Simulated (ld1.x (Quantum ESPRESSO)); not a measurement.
**Bi, PAW: a sweep of the scale of all radii**

One potential is built and tested. Then the scale of all radii is changed, to learn what it costs or gains.

Program: ld1.x (Quantum ESPRESSO) 7.5. Reference atom: LDA (PZ), fully relativistic, spherical and spin-unpolarised. All values are calculated.

## Step 1: The design

Typed settings, in words:

* element: bismuth (Bi, Z = 83)
* type: PAW
* frozen core: [Xe] 4f14
* valence charge: 15
* reference configuration: 5d10 6s2 6p2.5 (charge +0.5)
* partial waves: 6s (bound): rcut 1.65, rcutus 1.85 bohr; 6s channel at -0.85 Ry: rcut 1.65, rcutus 1.85 bohr; 6p (bound): rcut 1.55, rcutus 2.10 bohr; 6p channel at -0.2 Ry: rcut 1.55, rcutus 2.10 bohr; 5d (bound): rcut 1.35, rcutus 1.60 bohr; 5d channel at -1 Ry: rcut 1.35, rcutus 1.60 bohr
* local potential: all-electron potential smoothed inside 1.25 bohr (lloc = -1)
* core correction: Bessel-smoothed model core inside 1.60 bohr
* augmentation charge: BESSEL, radius 1.10 bohr

The nodes and maxima of the atom's own shells, from an earlier all-electron run, set the scale for the radii.

All-electron outer shells of the reference configuration (LDA (PZ), scalar-relativistic, ld1.x):

```
shell  level (eV)  outermost node (bohr)  outermost maximum (bohr)
   4f     -156.87                      –                      0.34
   5p      -99.87                   0.48                      0.86
   5d      -31.08                   0.51                      1.03
   6s      -18.46                   0.98                      1.86
   6p       -8.11                   1.14                      2.41
```

## Step 2: Generation of the first potential

Input file Bi.in:

```
 &input
   title='Bi', zed=83., rel=2, dft='PZ', iswitch=3,
   config='[Xe] 4f14 5d10 6s2 6p2.5', rel_dist='average',
   nld=5, rlderiv=2.30, eminld=-4.0, emaxld=5.0, deld=0.02
 /
 &inputp
   pseudotype=3, lpaw=.true., tm=.true., lloc=-1, rcloc=1.25,
   nlcc=.true., new_core_ps=.true., rcore=1.60,
   which_augfun='BESSEL', rmatch_augfun=1.10,
   file_pseudopw='Bi.UPF', file_wfcaegen='ae.wfc', file_wfcncgen='nc.wfc', file_beta='beta', file_chi='chi', file_wfcusgen='us.wfc'
 /
6
6S  1  0   2.00   0.00  1.65  1.85  0.0
6S  1  0   0.00  -0.85  1.65  1.85  0.0
6P  2  1   2.50   0.00  1.55  2.10  0.0
6P  2  1   0.00  -0.20  1.55  2.10  0.0
5D  3  2  10.00   0.00  1.35  1.60  0.0
5D  3  2   0.00  -1.00  1.35  1.60  0.0
 &test
   configts(1)='5d10 6s2 6p2.5'
 /
```

Started as:

```
$ ld1.x < Bi.in > Bi.out
```

Output in Bi.out (without the banner and most projector matrices):

```text
     Program LD1 v.7.5
     --------------------------- All-electron run ----------------------------

     Bi
     dirac relativistic calculation

     atomic number is 83.00
     dft =PZ   lsd =0 sic =0 latt =0  beta=0.20 tr2=1.0E-14
     Exchange-correlation= PZ
                           (   1   1   0   0   0   0   0)
     mesh =1283 r(mesh) = 100.09897 a.u. xmin = -7.00 dx = 0.01250
     1 Ry =  13.60569312 eV, c = 137.03599908

     n l j   nl                  e(Ry)          e(Ha)          e(eV)
     Spin orbit split results
     1 0 0.5 1S 1( 2.00)     -6648.3883     -3324.1942    -90455.9310
     2 0 0.5 2S 1( 2.00)     -1193.7846      -596.8923    -16242.2665
     2 1 0.5 2P 1( 2.00)     -1147.1739      -573.5869    -15608.0960
     2 1 1.5 2P 1( 4.00)      -976.8220      -488.4110    -13290.3397
     3 0 0.5 3S 1( 2.00)      -288.3098      -144.1549     -3922.6544
     3 1 0.5 3P 1( 2.00)      -267.2304      -133.6152     -3635.8551
     3 1 1.5 3P 1( 4.00)      -229.0951      -114.5475     -3116.9973
     4 0 0.5 4S 1( 2.00)       -66.3282       -33.1641      -902.4414
     4 1 0.5 4P 1( 2.00)       -57.1695       -28.5848      -777.8308
     4 1 1.5 4P 1( 4.00)       -47.7523       -23.8761      -649.7030
     3 2 1.5 3D 1( 4.00)      -194.4895       -97.2448     -2646.1647
     3 2 2.5 3D 1( 6.00)      -186.4003       -93.2001     -2536.1052
     5 0 0.5 5S 1( 2.00)       -11.8604        -5.9302      -161.3689
     5 1 0.5 5P 1( 2.00)        -8.6739        -4.3370      -118.0149
     5 1 1.5 5P 1( 4.00)        -6.8435        -3.4217       -93.1103
     4 2 1.5 4D 1( 4.00)       -32.8413       -16.4207      -446.8287
     4 2 2.5 4D 1( 6.00)       -31.0839       -15.5419      -422.9178
     4 3 2.5 4F 1( 6.00)       -11.7101        -5.8550      -159.3236
     4 3 3.5 4F 1( 8.00)       -11.3062        -5.6531      -153.8288
     5 2 1.5 5D 1( 4.00)        -2.4085        -1.2042       -32.7688
     5 2 2.5 5D 1( 6.00)        -2.1864        -1.0932       -29.7472
     6 0 0.5 6S 1( 2.00)        -1.3508        -0.6754       -18.3790
     6 1 0.5 6P 1( 0.83)        -0.7129        -0.3564        -9.6992
     6 1 1.5 6P 1( 1.67)        -0.5542        -0.2771        -7.5404
     Averaged results
     1 0     1S 1( 2.00)     -6648.3883     -3324.1942    -90455.9310
     2 0     2S 1( 2.00)     -1193.7846      -596.8923    -16242.2665
     2 1     2P 1( 6.00)     -1033.6059      -516.8030    -14062.9251
     3 0     3S 1( 2.00)      -288.3098      -144.1549     -3922.6544
     3 1     3P 1( 6.00)      -241.8069      -120.9034     -3289.9499
     4 0     4S 1( 2.00)       -66.3282       -33.1641      -902.4414
     4 1     4P 1( 6.00)       -50.8914       -25.4457      -692.4123
     3 2     3D 1(10.00)      -189.6360       -94.8180     -2580.1290
     5 0     5S 1( 2.00)       -11.8604        -5.9302      -161.3689
     5 1     5P 1( 6.00)        -7.4536        -3.7268      -101.4118
     4 2     4D 1(10.00)       -31.7869       -15.8934      -432.4822
     4 3     4F 1(14.00)       -11.4793        -5.7396      -156.1837
     5 2     5D 1(10.00)        -2.2752        -1.1376       -30.9558
     6 0     6S 1( 2.00)        -1.3508        -0.6754       -18.3790
     6 1     6P 1( 2.50)        -0.6071        -0.3035        -8.2600

     final scf error:  8.9E-15 reached in  26 iterations

     Etot =  -43139.635267 Ry,  -21569.817633 Ha, -586944.638874 eV

     Ekin =   50453.289535 Ry,   25226.644768 Ha,  686451.974459 eV
     Encl = -109390.637234 Ry,  -54695.318617 Ha,-1488335.440734 eV
     Eh   =   16571.481056 Ry,    8285.740528 Ha,  225466.485841 eV
     Exc  =    -773.768624 Ry,    -386.884312 Ha,  -10527.658440 eV

     normalization and overlap integrals

     s(1S/1S) =  1.000000  <r> =   0.0158  <r2> =    0.0003  r(max) =   0.0096
     s(2S/2S) =  1.000000  <r> =   0.0658  <r2> =    0.0052  r(max) =   0.0561
     s(2P/2P) =  1.000000  <r> =   0.0539  <r2> =    0.0036  r(max) =   0.0415
     s(2P/2P) =  1.000000  <r> =   0.0629  <r2> =    0.0048  r(max) =   0.0489
     s(3S/3S) =  1.000000  <r> =   0.1711  <r2> =    0.0336  r(max) =   0.1582
     s(3P/3P) =  1.000000  <r> =   0.1616  <r2> =    0.0305  r(max) =   0.1486
     s(3P/3P) =  1.000000  <r> =   0.1781  <r2> =    0.0368  r(max) =   0.1643
     s(4S/4S) =  1.000000  <r> =   0.3771  <r2> =    0.1607  r(max) =   0.3565
     s(4P/4P) =  1.000000  <r> =   0.3779  <r2> =    0.1627  r(max) =   0.3521
     s(4P/4P) =  1.000000  <r> =   0.4128  <r2> =    0.1937  r(max) =   0.3843
     s(3D/3D) =  1.000000  <r> =   0.1545  <r2> =    0.0280  r(max) =   0.1279
     s(3D/3D) =  1.000000  <r> =   0.1595  <r2> =    0.0297  r(max) =   0.1312
     s(5S/5S) =  1.000000  <r> =   0.8308  <r2> =    0.7736  r(max) =   0.7739
     s(5P/5P) =  1.000000  <r> =   0.8843  <r2> =    0.8816  r(max) =   0.8034
     s(5P/5P) =  1.000000  <r> =   0.9748  <r2> =    1.0720  r(max) =   0.8879
     s(4D/4D) =  1.000000  <r> =   0.4163  <r2> =    0.2002  r(max) =   0.3748
     s(4D/4D) =  1.000000  <r> =   0.4274  <r2> =    0.2108  r(max) =   0.3843
     s(4F/4F) =  1.000000  <r> =   0.4381  <r2> =    0.2292  r(max) =   0.3391
     s(4F/4F) =  1.000000  <r> =   0.4443  <r2> =    0.2356  r(max) =   0.3434
     s(5D/5D) =  1.000000  <r> =   1.2104  <r2> =    1.6958  r(max) =   1.0188
     s(5D/5D) =  1.000000  <r> =   1.2547  <r2> =    1.8249  r(max) =   1.0446
     s(6S/6S) =  1.000000  <r> =   2.1471  <r2> =    5.2074  r(max) =   1.8564
     s(6P/6P) =  1.000000  <r> =   2.6425  <r2> =    7.9953  r(max) =   2.1840
     s(6P/6P) =  1.000000  <r> =   3.0129  <r2> =   10.3979  r(max) =   2.5059

     ------------------------ End of All-electron run ------------------------

     --------------------- Generating PAW atomic setup --------------------

      Generating local potential from pseudized AE potential:
      Matching radius rcloc =   1.2500

      Local pseudo, rcloc= 1.260 Estimated cut-off energy=    15.73 Ry

      Computing core charge for nlcc:

       r > 1.62 : true rho core
      Core charge pseudized with two Bessel functions
      Integrated core pseudo-charge :   7.32

     Fully relativistic calculation: |psi|^2

     Wfc 6S LC norm =  0.99988052 SC norm =  0.00011570 missing  0.00000378
     Speed at rcutus      1.036 a.u.,  v/c =  0.007559,  (v/c)^2 =  0.00005714

     Wfc 6P LC norm =  0.99992383 SC norm =  0.00007581 missing  0.00000036
     Speed at rcutus      0.864 a.u.,  v/c =  0.006304,  (v/c)^2 =  0.00003974

     Wfc 6P LC norm =  0.99994248 SC norm =  0.00005077 missing  0.00000675
     Speed at rcutus      0.790 a.u.,  v/c =  0.005762,  (v/c)^2 =  0.00003320

     Wfc 5D LC norm =  0.99963513 SC norm =  0.00036478 missing  0.00000009
     Speed at rcutus      0.854 a.u.,  v/c =  0.006232,  (v/c)^2 =  0.00003884

     Wfc 5D LC norm =  0.99965883 SC norm =  0.00034001 missing  0.00000116
     Speed at rcutus      0.947 a.u.,  v/c =  0.006912,  (v/c)^2 =  0.00004778
      Wfc-us  6S rcutus= 1.833  Estimated cut-off energy=    13.11 Ry
      Wfc-us  6S rcutus= 1.833  Estimated cut-off energy=    13.75 Ry
      Wfc-us  6P rcutus= 2.077  Estimated cut-off energy=    17.10 Ry
      Wfc-us  6P rcutus= 2.077  Estimated cut-off energy=    16.51 Ry
      Wfc-us  6P rcutus= 2.077  Estimated cut-off energy=    17.81 Ry
      Wfc-us  6P rcutus= 2.077  Estimated cut-off energy=    16.90 Ry
      Wfc-us  5D rcutus= 1.618  Estimated cut-off energy=    45.35 Ry
      Wfc-us  5D rcutus= 1.618  Estimated cut-off energy=    45.12 Ry
      Wfc-us  5D rcutus= 1.618  Estimated cut-off energy=    57.07 Ry
      Wfc-us  5D rcutus= 1.618  Estimated cut-off energy=    52.98 Ry

     Required augmentation: BESSEL   radius:    1.100000
     Suggested rho cutoff for augmentation:  80.29 Ry

     Estimated PAW energy = -890.594186 Ryd

     The PAW screened D coefficients
     1.93390     1.69029     0.00000     0.00000     0.00000     0.00000
     0.00000     0.00000     0.00000     0.00000
     1.69029     1.47749     0.00000     0.00000     0.00000     0.00000
     0.00000     0.00000     0.00000     0.00000
     0.00000     0.00000     1.03063     0.00000     1.00303     0.00000
     0.00000     0.00000     0.00000     0.00000
     0.00000     0.00000     0.00000     0.42081     0.00000     0.50928
     0.00000     0.00000     0.00000     0.00000
     0.00000     0.00000     1.00303     0.00000     0.97658     0.00000
     0.00000     0.00000     0.00000     0.00000
     0.00000     0.00000     0.00000     0.50928     0.00000     0.61599
     0.00000     0.00000     0.00000     0.00000
     0.00000     0.00000     0.00000     0.00000     0.00000     0.00000
     0.18845     0.00000     0.23916     0.00000
     0.00000     0.00000     0.00000     0.00000     0.00000     0.00000
     0.00000     0.45362     0.00000     0.34501
     0.00000     0.00000     0.00000     0.00000     0.00000     0.00000
     0.23916     0.00000     0.21829     0.00000
     0.00000     0.00000     0.00000     0.00000     0.00000     0.00000
     0.00000     0.34501     0.00000     0.25639

     The PAW descreened D coefficients (US)
     0.44066     0.34414     0.00000     0.00000     0.00000     0.00000
     0.00000     0.00000     0.00000     0.00000
     0.34414     0.26707     0.00000     0.00000     0.00000     0.00000
     0.00000     0.00000     0.00000     0.00000
     0.00000     0.00000    -0.30295     0.00000    -0.33305     0.00000
     0.00000     0.00000     0.00000     0.00000
     0.00000     0.00000     0.00000     0.53027     0.00000     0.57234
     0.00000     0.00000     0.00000     0.00000
     0.00000     0.00000    -0.33305     0.00000    -0.35843     0.00000
     0.00000     0.00000     0.00000     0.00000
     0.00000     0.00000     0.00000     0.57234     0.00000     0.61416
     0.00000     0.00000     0.00000     0.00000
     0.00000     0.00000     0.00000     0.00000     0.00000     0.00000
     4.43243     0.00000     2.75427     0.00000
     0.00000     0.00000     0.00000     0.00000     0.00000     0.00000
     0.00000     3.64657     0.00000     2.36594
     0.00000     0.00000     0.00000     0.00000     0.00000     0.00000
     2.75427     0.00000     1.69746     0.00000
     0.00000     0.00000     0.00000     0.00000     0.00000     0.00000
     0.00000     2.36594     0.00000     1.52986

     ------------------- End of pseudopotential generation -------------------

     [... the all-electron block is printed once more ...]


     Computing logarithmic derivative in   2.31042
     Computing logarithmic derivative in   2.31042
     Computing the partial wave expansion
     R is outside the sphere for l=    0 j= 0.50
     R is outside the sphere for l=    0 j= 0.50
     R is outside the sphere for l=    1 j= 0.50
     R is outside the sphere for l=    1 j= 0.50
     R is outside the sphere for l=    1 j= 1.50
     R is outside the sphere for l=    1 j= 1.50
     R is outside the sphere for l=    2 j= 1.50
     R is outside the sphere for l=    2 j= 1.50
     R is outside the sphere for l=    2 j= 2.50
     R is outside the sphere for l=    2 j= 2.50

     ---------------------- Testing the pseudopotential ----------------------

     Bi
     dirac relativistic calculation

     atomic number is 83.00   valence charge is 15.00
     dft = SLA  PZ   NOGX NOGC   lsd =0 sic =0 latt =0  beta=0.20 tr2=1.0E-14
     mesh =1283 r(mesh) = 100.09897 xmin = -7.00 dx = 0.01250

     n l  j  nl             e AE (Ry)       e PS (Ry)    De AE-PS (Ry)
     3 2 1.5 5D   1( 4.00)       -2.40846       -2.40847        0.00001
     3 2 2.5 5D   1( 6.00)       -2.18638       -2.18640        0.00002
     1 0 0.5 6S   1( 2.00)       -1.35083       -1.35084        0.00001
     2 1 0.5 6P   1( 0.83)       -0.71288       -0.71287       -0.00000
     2 1 1.5 6P   1( 1.67)       -0.55421       -0.55421        0.00000

     eps = 9.1E-17  iter =  8

     Etot =  -43139.635267 Ry,  -21569.817633 Ha, -586944.638874 eV
     Etotps =  -890.594233 Ry,    -445.297117 Ha,  -12117.151835 eV

     Ekin =     301.516064 Ry,     150.758032 Ha,    4102.335032 eV
     Encl =    -538.119128 Ry,    -269.059564 Ha,   -7321.483722 eV
     Ehrt =     119.777572 Ry,      59.888786 Ha,    1629.656891 eV
     Ecxc =    -773.768741 Ry,    -386.884370 Ha,  -10527.660036 eV
     (Ecc =     -10.852482 Ry,      -5.426241 Ha,    -147.655538 eV)

     ---------------------- End of pseudopotential test ----------------------
```

Wall time 4 s (1 thread, shared host). This counts the later configuration tests of the new file too.

## Step 3: Transferability test

Input file Bi.test.in:

```
 &input
   title='Bi', zed=83., rel=2, dft='PZ', iswitch=2,
   config='[Xe] 4f14 5d10 6s2 6p2.5', rel_dist='average'
 /
 &test
   file_pseudo='Bi.UPF', nconf=8,
   configts(1)='5d10 6s2 6p2.5',
   configts(2)='5d10 6s2 6p3',
   configts(3)='5d10 6s2 6p2',
   configts(4)='5d10 6s2 6p1',
   configts(5)='5d10 6s2 6p3.3',
   configts(6)='5d10 6s1 6p0',
   configts(7)='5d9 6s2 6p3',
   configts(8)='5d10 6s2 6p0'
 /
```

Started as:

```
$ ld1.x < Bi.test.in > Bi.test.out
```

Bi.test.out, the pseudopotential blocks, each with the warnings that came before it:

```text
     ---------------------- Testing the pseudopotential ----------------------

     Bi
     dirac relativistic calculation

     atomic number is 83.00   valence charge is 15.00
     dft =SLA  PZ   NOGX NOGC   lsd =0 sic =0 latt =0  beta=0.20 tr2=1.0E-14
     mesh =1283 r(mesh) = 100.09897 xmin = -7.00 dx = 0.01250

     n l  j  nl             e AE (Ry)       e PS (Ry)    De AE-PS (Ry)
     3 2 1.5 5D   1( 4.00)       -2.40846       -2.40847        0.00001
     3 2 2.5 5D   1( 6.00)       -2.18638       -2.18640        0.00002
     1 0 0.5 6S   1( 2.00)       -1.35083       -1.35084        0.00001
     2 1 0.5 6P   1( 0.83)       -0.71288       -0.71287       -0.00000
     2 1 1.5 6P   1( 1.67)       -0.55421       -0.55421        0.00000

     eps = 9.1E-17  iter =  8

     Etot =  -43139.635267 Ry,  -21569.817633 Ha, -586944.638874 eV
     Etotps =  -890.594233 Ry,    -445.297117 Ha,  -12117.151835 eV

     Ekin =     301.516064 Ry,     150.758032 Ha,    4102.335032 eV
     Encl =    -538.119128 Ry,    -269.059564 Ha,   -7321.483722 eV
     Ehrt =     119.777572 Ry,      59.888786 Ha,    1629.656891 eV
     Ecxc =    -773.768741 Ry,    -386.884370 Ha,  -10527.660036 eV
     (Ecc =     -10.852482 Ry,      -5.426241 Ha,    -147.655538 eV)

     ---------------------- End of pseudopotential test ----------------------

     Warning: n=3, l=2 expected 0 nodes, found 1
     ---------------------- Testing the pseudopotential ----------------------

     Bi
     [...]
     n l  j  nl             e AE (Ry)       e PS (Ry)    De AE-PS (Ry)
     3 2 1.5 5D   1( 4.00)       -2.12088       -2.12642        0.00555  !
     3 2 2.5 5D   1( 6.00)       -1.89911       -1.90427        0.00516  !
     1 0 0.5 6S   1( 2.00)       -1.07864       -1.07741       -0.00124
     2 1 0.5 6P   1( 1.00)       -0.45777       -0.45535       -0.00242
     2 1 1.5 6P   1( 2.00)       -0.31316       -0.31304       -0.00012

     eps = 6.3E-15  iter = 27

     Etot =  -43139.876446 Ry,  -21569.938223 Ha, -586947.920282 eV
     Etotps =  -890.835255 Ry,    -445.417627 Ha,  -12120.431101 eV
     dEtot_ae =      -0.241179 Ry
     dEtot_ps =      -0.241022 Ry,   Delta E=      -0.000157 Ry

     [...]
     ---------------------- End of pseudopotential test ----------------------

     Warning: n=2, l=1 expected 0 nodes, found 1
     ---------------------- Testing the pseudopotential ----------------------

     Bi
     [...]
     n l  j  nl             e AE (Ry)       e PS (Ry)    De AE-PS (Ry)
     3 2 1.5 5D   1( 4.00)       -2.72287       -2.71593       -0.00694  !
     3 2 2.5 5D   1( 6.00)       -2.50032       -2.49398       -0.00634  !
     1 0 0.5 6S   1( 2.00)       -1.64499       -1.64860        0.00361
     2 1 0.5 6P   1( 0.67)       -0.98836       -0.99413        0.00577  !
     2 1 1.5 6P   1( 1.33)       -0.81516       -0.81685        0.00168

     eps = 6.8E-16  iter = 45

     Etot =  -43139.266007 Ry,  -21569.633003 Ha, -586939.614839 eV
     Etotps =  -890.224137 Ry,    -445.112068 Ha,  -12112.116414 eV
     dEtot_ae =       0.369260 Ry
     dEtot_ps =       0.370097 Ry,   Delta E=      -0.000837 Ry

     [...]
     ---------------------- End of pseudopotential test ----------------------
```

5 tests gave no usable energy difference (5d10 6s2 6p1; 5d10 6s2 6p3.3; 5d10 6s1 6p0; 5d9 6s2 6p3; others); the test run stopped with "negative rho".

Excitation and ionisation energies from 5d10 6s2 6p2.5, with the error of the potential. A star marks tests that logged a warning. The frozen-core shift comes from a second all-electron run, not shown, with the core orbitals held at their reference shape; it is that run's ΔE less the relaxed one.

```tsv
valence configuration	charge	ΔE all-electron (eV)	error AE − PS (meV)	frozen-core shift (meV)
5d10 6s2 6p3 *	0	-3.281	-2.1	0.0
5d10 6s2 6p2 *	+1	5.024	-11	-0.1
```

## Step 4: Logarithmic derivatives

Taken from the files of the generation run. The phase is arctan(r·u′/u) with u = r·R, unwrapped, with energies in Ry. A pole is an energy at which the radial function vanishes at the test radius. The pseudo phase is shifted by a multiple of π to meet the all-electron one at the reference energy. Levels narrower than the energy grid can be missing from the poles. The last column is the largest difference on the grid between −1 and +1 Ry.

| channel | radius (bohr) | reference (Ry) | poles AE | poles PS | window around the reference with phases within 0.05 rad (Ry) | largest difference near zero (rad) |
| --- | --- | --- | --- | --- | --- | --- |
| s | 2.31 | -1.35 | 0.78 | 0.78 | below 3.9 | 0.000 |
| p1/2 | 2.31 | -0.71 | 2.28 | 2.27 | the whole range | 0.000 |
| p3/2 | 2.31 | -0.55 | 3.29 | 3.23 | the whole range | 0.000 |
| d3/2 | 2.31 | -2.41 | -2.17 | -2.17 | the whole range | 0.000 |
| d5/2 | 2.31 | -2.19 | -1.91 | -1.91 | the whole range | 0.000 |

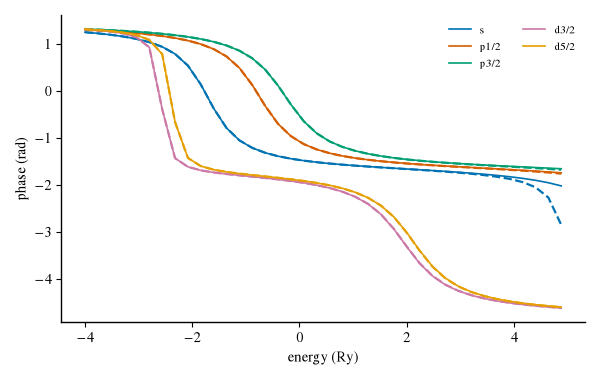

All-electron (solid) and pseudo (dashed) phases against energy.

[end of part 1 of 2]
